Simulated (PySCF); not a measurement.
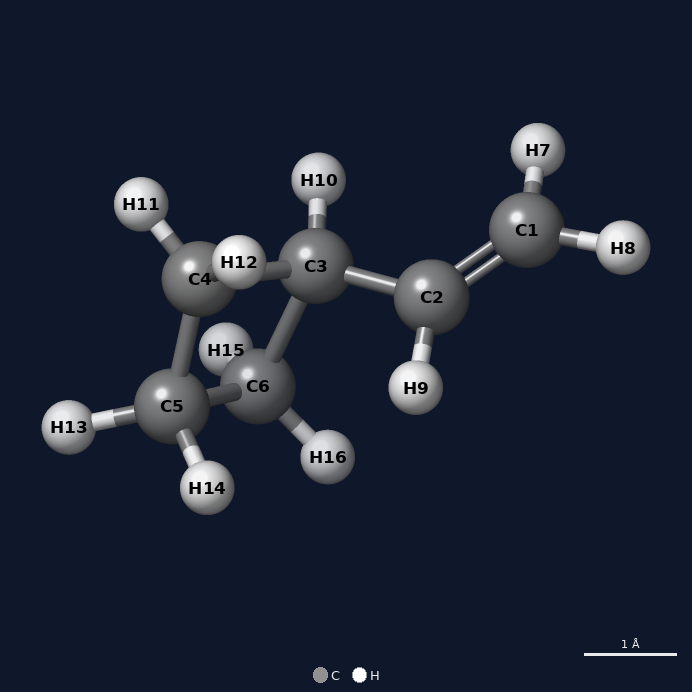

Geometry: a frame of a GFN2-xTB molecular-dynamics simulation, not a minimum.

Which atoms are bonded, and how long are the bonds?

| bond | length (Å) | order |
| --- | --- | --- |
| C1–C2 | 1.281 | double |
| C1–H7 | 1.056 | single |
| C1–H8 | 1.117 | single |
| C2–C3 | 1.452 | single |
| C2–H9 | 1.093 | single |
| C3–C4 | 1.599 | single |
| C3–C6 | 1.678 | single |
| C3–H10 | 1.076 | single |
| C4–C5 | 1.550 | single |
| C4–H11 | 1.045 | single |
| C4–H12 | 1.100 | single |
| C5–C6 | 1.522 | single |
| C5–H13 | 1.175 | single |
| C5–H14 | 1.174 | single |
| C6–H15 | 1.031 | single |
| C6–H16 | 1.098 | single |

The PBE0/pcSseg-1 NMR shielding run behind this (16 atoms in its input) took 44 s (wall time) on one thread (processor not recorded).
